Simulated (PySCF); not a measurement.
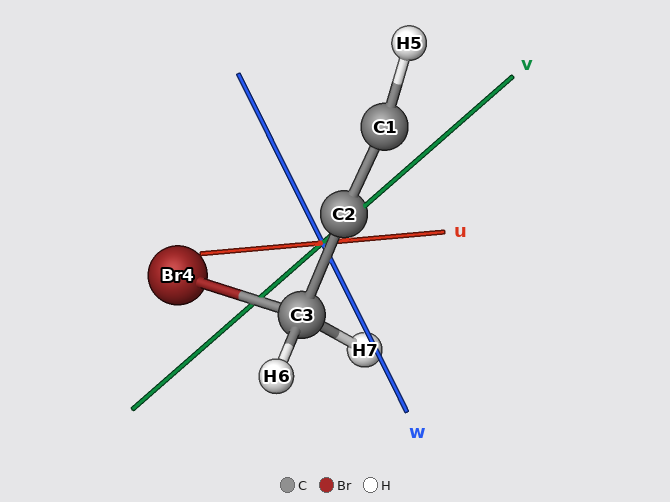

The lines u, v and w are the principal axes of the static dipole polarisability. Geometry: a frame of a GFN2-xTB molecular-dynamics simulation, not a minimum. Computed with PBE0/def2-SVPD (PySCF 2.14.0).

Along which axis is the molecule most polarisable, and along which least?

Most along v (close to the long direction C1···Br4), least along u.

Give the three principal values.

u 42.8, v 79.4, w 50.3 bohr³; mean 57.5, anisotropy 33.4 bohr³.

The TDDFT PBE0/def2-SVPD run behind this (7 atoms in its input) took 5.5 s on one thread of Intel Xeon Platinum 8581C, with a peak memory of 0.54 GiB. The host was shared with other jobs, which can slow a run.
